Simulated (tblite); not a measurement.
**Run report: C7H13NSi, frequency calculation**

The run: frequency calculation of C7H13NSi. Method and program: GFN2-xTB harmonic vibrations, gas phase (tblite 0.8.0).

It belongs to a series of runs on one base structure; here: H on C replaced by propynyl.

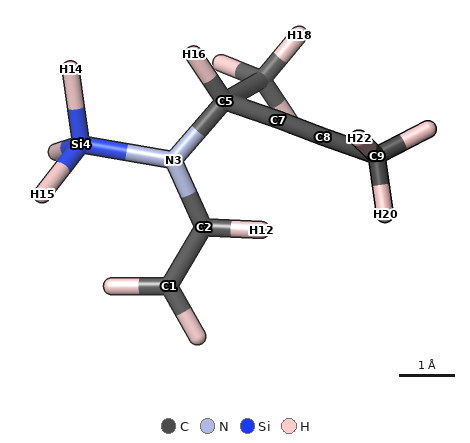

The input geometry (stick view, seen at a tilt; atoms are numbered from 1 in the order of the input). Bond lengths as drawn: C–C 1.20 to 1.53 Å, C–H 1.07 to 1.10 Å, C–N 1.38 to 1.46 Å, H–Si 1.46 to 1.47 Å and N–Si 1.73 Å.

### Input file
```
{"job": {"kind": "ir", "xc": "GFN2-xTB", "basis": "xTB"}, "charge": 0, "multiplicity": 1}
C     -2.209133    -0.166819     1.752576
C     -1.126755    -0.220911     0.987008
N     -0.988874     0.320943    -0.274417
Si    -2.242172     1.251424    -1.023805
C      0.203415    -0.083890    -1.010020
C      0.093703    -1.538691    -1.486656
C      1.408993     0.095689    -0.212819
C      2.384523     0.231217     0.470746
C      3.576982     0.396134     1.272319
H     -3.121964     0.302917     1.433322
H     -2.202751    -0.596214     2.737658
H     -0.233087    -0.711954     1.353542
H     -3.426402     0.430201    -1.305187
H     -1.671177     1.726528    -2.284565
H     -2.583753     2.375985    -0.152993
H      0.282084     0.566411    -1.889012
H     -0.782374    -1.648266    -2.122312
H      0.982816    -1.816651    -2.048411
H     -0.006794    -2.208105    -0.634857
H      3.331415     0.297562     2.329428
H      4.310521    -0.365021     1.007346
H      4.010372     1.380895     1.100260
```

The first line tells a small driver script what to run in tblite; the rest is the geometry in Å.

Hardware: 1 CPU thread, shared host.

Launched with:
```bash
OMP_NUM_THREADS=1 python <driver script> task.json out
```

### Log
```
mode    cm-1     km/mol
  1     -28.0      0.01
  2      40.0      0.14
  3      52.1      0.14
  4      97.6      0.68
  5     130.5      0.66
  6     164.9      1.00
  7     196.2      0.75
  8     201.6      1.96
  9     224.8      3.66
 10     250.4      1.14
 11     271.4      1.41
 12     295.2      0.36
 13     369.1      2.41
 14     410.1      2.05
 15     492.1      3.92
 16     521.8     14.75
 17     567.1     86.24
 18     616.0     65.83
 19     646.7      1.09
 20     719.1      4.34
 21     769.3     25.98
 22     775.2    137.86
 23     796.7    160.03
 24     803.4     62.09
 25     821.8    419.31
 26     983.5     40.59
 27     986.2     11.00
 28     995.9      9.68
 29    1020.8      9.49
 30    1026.0     10.89
 31    1042.9     11.17
 32    1077.2      3.70
 33    1144.9    156.66
 34    1203.4      9.23
 35    1231.5    134.42
 36    1288.3      8.18
 37    1320.3     13.29
 38    1343.6     64.12
 39    1389.8      1.03
 40    1395.1      5.08
 41    1413.7     38.04
 42    1455.7      5.07
 43    1457.0      5.68
 44    1484.6      2.80
 45    1492.1      0.81
 46    1699.5    177.25
 47    2208.0    359.73
 48    2253.6    361.10
 49    2260.9    184.16
 50    2409.2     19.95
 51    2909.8     36.72
 52    3003.2     24.07
 53    3004.0     22.83
 54    3011.5     31.67
 55    3031.4     29.01
 56    3034.0     40.90
 57    3037.5     13.99
 58    3042.4     36.15
 59    3119.4     24.63
 60    3146.5     58.44
```

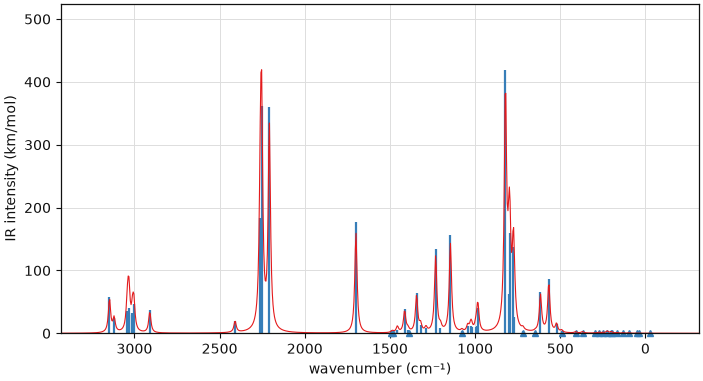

Harmonic infrared spectrum, unscaled: sticks (degenerate modes added up, dark ones marked on the axis) with a Lorentzian envelope of 16 cm⁻¹ full width, scaled to the tallest stick; imaginary modes are drawn at negative wavenumbers. 60 modes from 28i to 3146 cm⁻¹, 1 imaginary beyond 8i (28i cm⁻¹): not a clean minimum; so soft a mode can be a shallow saddle, an incomplete relaxation or noise of the force constants. The strongest line is at 822 cm⁻¹ (419 km/mol).

### Results in brief

- outcome: converged
- total energy: −713.3484 eV
- zero-point energy: 108.8710 kcal/mol
- wall time: 1.4 s
- peak memory: 0.18 GiB

Hardware: one thread of Intel Xeon at 2.7 GHz. The machine was shared with other jobs.
